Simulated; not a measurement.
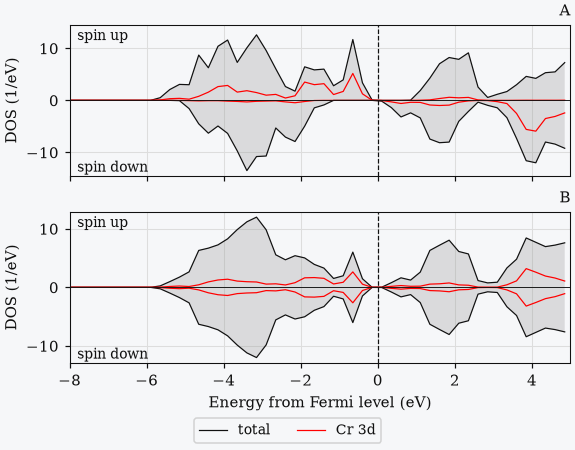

Spin-resolved densities of states of Rb₂TaCrSe₄, space group Fddd (No. 70), 16 atoms in the cell, in two magnetic states on the same cell (spin down negative; each from its own Fermi level). Method: DFT with PBE, PAW plane waves, Ueff = 2.9 eV on Cr d, spin-polarised, 4×2×3 k mesh, 420 eV cutoff.

Which panel is which state: ferromagnetic and antiferromagnetic?

A is ferromagnetic (net moment 10.0 μB, local moments 10.4 μB in all, gap 0.61 eV); B is antiferromagnetic (net moment 0.0 μB, local moments 10.4 μB in all, gap 0.76 eV). Unequal spin channels mark a net moment; equal ones mean that moments cancel or are absent.

Which of these states is lowest in energy?

The two lowest lie within 1 meV an atom, the antiferromagnetic one lower, which is too close to call at this level.

The structure was built from a prototype or by substitution, so it need not be a known phase. The atoms aren't at rest in this cell (largest force 1.3 eV/Å), so the relaxed material can differ. Spin-orbit coupling is left out, which matters for Ta.

Of two timed runs behind this (inputs of 16 atoms), the shorter took 4.2 min of wall time and the longer 4.9 min, on 2 threads (processor not recorded). The program was a development build.
